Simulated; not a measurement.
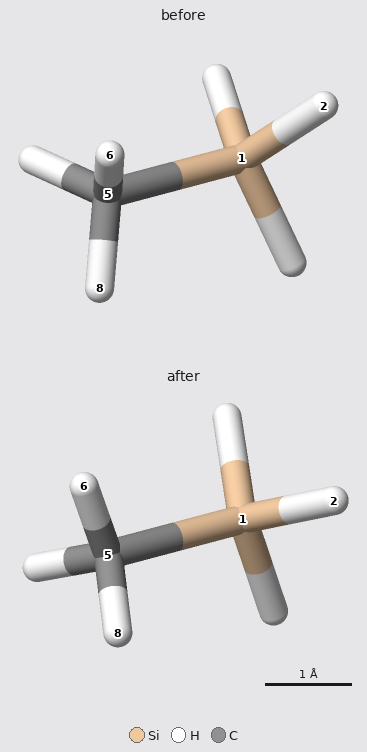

The structure of CH$_{6}$Si before (top) and after (bottom) a relaxation, at one scale.

Style: stick. Shown from a free direction.

The run prepares the start of a later molecular dynamics calculation, from a guessed geometry.

These are results of an electronic-structure code, RKS BHLYP-D4/STO-3G, not measurements. Set-up: no spin polarisation; force threshold 0.02 eV/Å; at most 40 steps.

### Summarise the run.

Over 8 geometry steps the energy falls by 13.2 kJ/mol. The largest force component goes from 0.92 to 0.0014 eV/Å. The largest moves after the best rigid fit, 0.56 Å, are those of H atoms. By element the largest moves are H 0.56 Å, C 0.01 Å. Si stays in place. Among the contacts that change: H–Si 1.460 → 1.431 Å, C–H 1.110 → 1.088 Å, C–Si 1.869 → 1.862 Å. Among other motions, groups turn about C–Si by about 50°. Cost: 5.9 s on 1 thread of Arm Neoverse V2 (shared host), peak memory 0.092 GiB.

Limits of the set-up: STO-3G is a minimal basis, so the numbers are rough.
